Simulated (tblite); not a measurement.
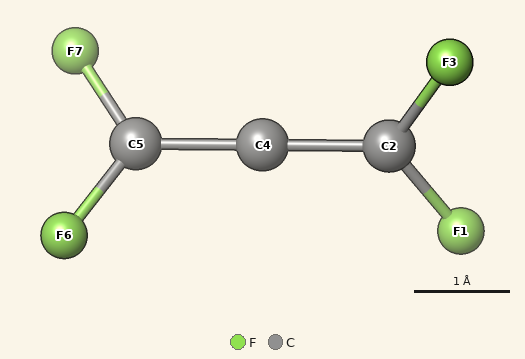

*The structure (ball-and-stick view, seen on its broad side; atoms are numbered from 1 in the order of the input).*

Bond lengths as drawn: C–C 1.34 Å and C–F 1.28 Å.

# C3F4 (charge +1): frequency calculation

C3F4, charge +1, multiplicity 2, computed with GFN2-xTB harmonic vibrations, gas phase (tblite 0.8.0).

Input:
```
{"job": {"kind": "ir", "xc": "GFN2-xTB", "basis": "xTB"}, "charge": 1, "multiplicity": 2}
F     -1.588786     1.074221    -1.651461
C     -1.338796     0.219744    -0.732201
F     -2.284071    -0.622280    -0.544686
C     -0.193861     0.207456    -0.032062
C      0.951000     0.195757     0.668201
F      1.353783     1.188253     1.368674
F      1.744119    -0.807989     0.698438
```

The first line tells a small driver script what to run in tblite; the rest is the geometry in Å.

Machine: 1 CPU thread, shared host.

Command:
```bash
OMP_NUM_THREADS=1 python <driver script> task.json out
```

Log:
```
mode    cm-1     km/mol
  1      73.2      4.12
  2     114.2      0.00
  3     130.4      3.03
  4     353.3      0.00
  5     385.7      1.33
  6     515.3     30.89
  7     547.2     77.56
  8     549.9      0.98
  9     565.0     16.22
 10     731.7      0.00
 11    1088.0    281.53
 12    1283.3    127.78
 13    1303.9    344.09
 14    1425.9      0.00
 15    1752.0   1165.81
ZPE 64.711  H(298)-E 84.569  G(298)-E -16.124 kJ/mol  S 337.73 J/(mol K)
```

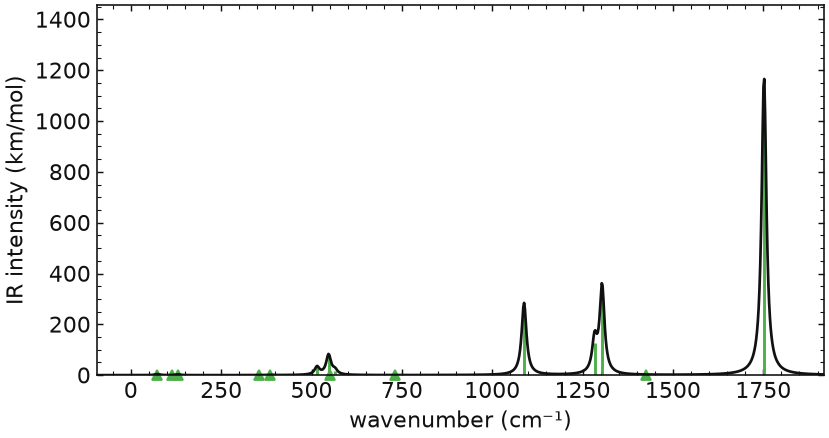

*Harmonic infrared spectrum, unscaled: sticks (degenerate modes added up, dark ones marked on the axis) with a Lorentzian envelope of 16 cm⁻¹ full width, scaled to the tallest stick.*

15 modes from 73 to 1752 cm⁻¹, none imaginary. The strongest line is at 1752 cm⁻¹ (1166 km/mol). All modes, in cm⁻¹ (km/mol): 73 (4.1), 114 (0.0), 130 (3.0), 353 (0.0), 386 (1.3), 515 (31), 547 (78), 550 (1.0), 565 (16.2), 732 (0.0), 1088 (282), 1283 (128), 1304 (344), 1426 (0.0), 1752 (1166).

Key numbers:

```csv
quantity,value
outcome,converged
total energy,−671.2007 eV
zero-point energy,15.4660 kcal/mol
peak memory,0.43 GiB
```

Cost: the GFN2-xTB harmonic vibrations run behind this (7 atoms in its input) took 0.15 s on one thread of Arm Neoverse V1. The machine was shared, so the time is rough.
